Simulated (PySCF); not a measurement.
# Run report: BH₃O, geometry relaxation

System: BH₃O.
Method: RKS PBE0-D4/def2-TZVP, density fitting (PySCF 2.14.0).

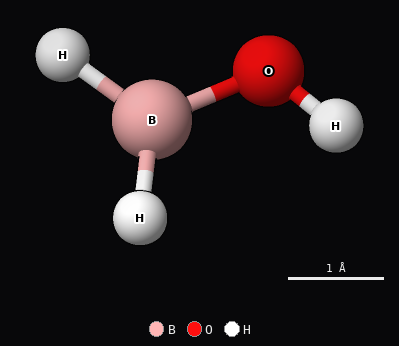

*The input geometry (ball-and-stick view, seen at a tilt).*

Bond lengths as drawn: B–H 1.20 Å, B–O 1.35 Å and H–O 0.96 Å.

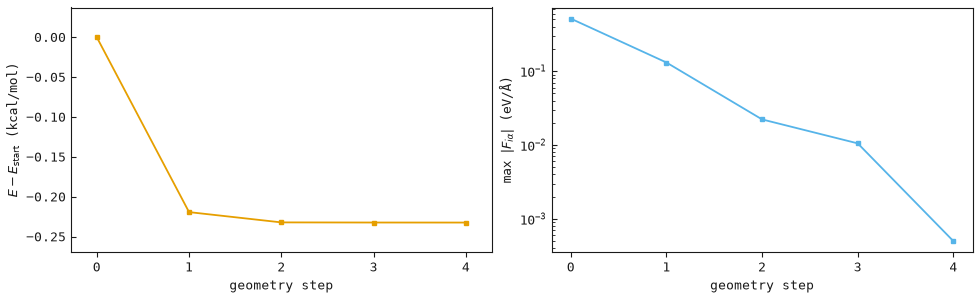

*Progress of the relaxation, step by step (the first geometry is step 0 here and step 1 in the log).*

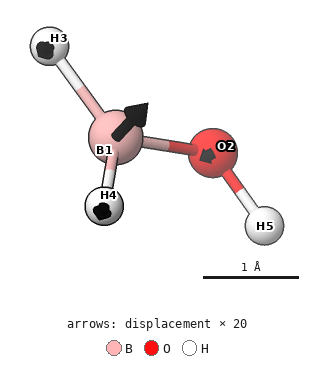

*The starting structure with the displacements as black arrows, magnified 20 times (ball-and-stick view, seen at a tilt). The two geometries are laid on each other by the best rigid fit.*

B1 moves most after the best rigid fit: 0.029 Å. By element the largest moves are B 0.029 Å, H 0.012 Å, O 0.008 Å. Among the contacts that change: B1–O2 1.354 → 1.348 Å. Over 4 geometry steps the energy falls by 0.23 kcal/mol. The largest force component goes from 0.51 to 0.0005 eV/Å. (Atoms are counted from 1 in the order of the input.)

These pictures come from the run below.

**Input**
```python
import json, numpy as np
from pyscf import gto, scf, dft, mp, cc
EV, BOHR = 27.211386245988, 0.529177210903
mol = gto.M(atom="""
B -0.366661 -0.312891 -0.957511
O 0.300103 0.716706 -1.531928
H 0.265913 -1.306071 -0.738067
H -1.553598 -0.259960 -0.785280
H -0.263140 1.472629 -1.713079
""", basis="def2-tzvp", charge=0, spin=0, max_memory=7225, verbose=0)
def mean_field(mol, dm=None):
    mf = dft.RKS(mol, xc="pbe0").density_fit()
    mf.conv_tol = 1e-9; mf.grids.level = 4
    mf.kernel(dm0=dm)
    if not mf.converged: mf = mf.newton().run(mf.mo_coeff, mf.mo_occ)
    assert mf.converged
    return mf
def d4(mol):
    from pyscf.dispersion.dftd4 import DFTD4Dispersion
    real = gto.M(atom=[(mol.atom_pure_symbol(i), mol.atom_coord(i)) for i in range(5)], unit='B', charge=mol.charge, spin=None, basis='def2-svp', verbose=0)
    r = DFTD4Dispersion(real, xc="pbe0", atm=True).get_dispersion(grad=True); return r["energy"], r["gradient"]
def energy_and_gradient(mol, dm=None):
    mf = mean_field(mol, dm); e, g = d4(mol)
    return mf, (mf.e_tot + e) * EV, (mf.nuc_grad_method().kernel()[:5] + g) * EV / BOHR
out = {}
# rational-function steps on a BFGS-updated Hessian; the first Hessian (eV/A^2) comes from GFN2-xTB
H = np.load("h0.npy"); x = mol.atom_coords(unit="A").ravel(); dm = old = None; trust = 0.2; steps = []
for it in range(90):
    mol.set_geom_(x.reshape(-1, 3), unit="A"); mf, e, g = energy_and_gradient(mol, dm); g = g.ravel(); dm = mf.make_rdm1()
    print(f"relax step {it + 1}: E = {e:.6f} eV, largest force component {abs(g).max():.4f} eV/A", flush=True); steps.append([e, x.reshape(-1, 3).tolist(), (-g).reshape(-1, 3).tolist()])
    if abs(g).max() < 0.008: out['converged'] = True; break
    if old is not None:
        s, z = x - old[0], g - old[1]
        if s @ z > 1e-8: H = H + np.outer(z, z) / (s @ z) - np.outer(H @ s, H @ s) / (s @ H @ s)
        trust = max(0.03, trust / 2) if e > old[2] + 1e-4 else min(0.35, trust * 1.3)
    w, V = np.linalg.eigh(H); w = np.maximum(abs(w), 0.08); f = V.T @ g; M = np.diag(np.append(w, 0.0)); M[-1, :-1] = M[:-1, -1] = f
    dx = V @ (-f / (w - np.linalg.eigvalsh(M)[0])); big = np.linalg.norm(dx.reshape(-1, 3), axis=1).max(); dx *= min(1, trust / big)
    old = (x, g, e); x = x + dx
out.update(energy=e, forces=steps[-1][2], positions=steps[-1][1], steps=steps)
out['s2'] = mf.spin_square()[0]; out['nelec'] = mol.nelec
print(f"Total energy {out['energy']:.6f} eV, <S^2> {out['s2']:.4f}")
json.dump(out, open("out.json", "w"), default=float)
```

Run as:
```bash
OMP_NUM_THREADS=4 python run.py
```

**Output**
```
relax step 1: E = -2770.854138 eV, largest force component 0.5136 eV/A
relax step 2: E = -2770.863648 eV, largest force component 0.1308 eV/A
relax step 3: E = -2770.864207 eV, largest force component 0.0222 eV/A
relax step 4: E = -2770.864214 eV, largest force component 0.0105 eV/A
relax step 5: E = -2770.864216 eV, largest force component 0.0005 eV/A
Total energy -2770.864216 eV, <S^2> 0.0000
```

**Trajectory as extended XYZ (Å, eV, eV/Å), 5 frames, from step=1 to step=5**
```
5
Properties=species:S:1:pos:R:3:forces:R:3 step=1 energy=-2770.85414
B    -0.3667   -0.3129   -0.9575    0.1278  -0.0501  -0.5136
O     0.3001    0.7167   -1.5319   -0.1368  -0.1831   0.2691
H     0.2659   -1.3061   -0.7381    0.0158   0.0899   0.1301
H    -1.5536   -0.2600   -0.7853    0.0044   0.0973   0.1414
H    -0.2631    1.4726   -1.7131   -0.0110   0.0463  -0.0272
5
Properties=species:S:1:pos:R:3:forces:R:3 step=2 energy=-2770.86365
B    -0.3707   -0.3258   -0.9914   -0.0445  -0.0153   0.1308
O     0.2960    0.7152   -1.5242    0.0222   0.0571  -0.0599
H     0.2718   -1.2997   -0.7261   -0.0119  -0.0055  -0.0361
H    -1.5523   -0.2521   -0.7757    0.0268  -0.0153  -0.0405
H    -0.2615    1.4754   -1.7106    0.0076  -0.0208   0.0056
5
Properties=species:S:1:pos:R:3:forces:R:3 step=3 energy=-2770.86421
B    -0.3699   -0.3244   -0.9873    0.0222   0.0183  -0.0087
O     0.2984    0.7204   -1.5158   -0.0096  -0.0149   0.0063
H     0.2720   -1.2999   -0.7299    0.0001  -0.0042   0.0010
H    -1.5533   -0.2582   -0.7917   -0.0117  -0.0001   0.0012
H    -0.2618    1.4777   -1.7042   -0.0008   0.0012   0.0001
5
Properties=species:S:1:pos:R:3:forces:R:3 step=4 energy=-2770.86421
B    -0.3687   -0.3231   -0.9865   -0.0105  -0.0087   0.0012
O     0.2984    0.7194   -1.5193    0.0060   0.0080  -0.0028
H     0.2722   -1.2997   -0.7296    0.0012   0.0004   0.0010
H    -1.5522   -0.2556   -0.7873    0.0037   0.0005   0.0006
H    -0.2614    1.4771   -1.7070   -0.0001  -0.0001  -0.0001
5
Properties=species:S:1:pos:R:3:forces:R:3 step=5 energy=-2770.86422
B    -0.3686   -0.3230   -0.9871    0.0002  -0.0003   0.0001
O     0.2990    0.7203   -1.5183   -0.0001  -0.0001   0.0001
H     0.2728   -1.2992   -0.7296   -0.0002   0.0005  -0.0002
H    -1.5521   -0.2559   -0.7891    0.0002   0.0001  -0.0001
H    -0.2610    1.4778   -1.7063    0.0001   0.0001   0.0000
```

**Summary**

- outcome: converged
- total energy: −2770.8642 eV
- largest force (length of the vector) at the end: 0.001 eV/Å
- hardware: 4 threads of Arm Neoverse V1, 23 GiB of memory available, shared host
- wall time: 8.4 s (CPU time 26 s)
- peak memory: 0.8 GiB
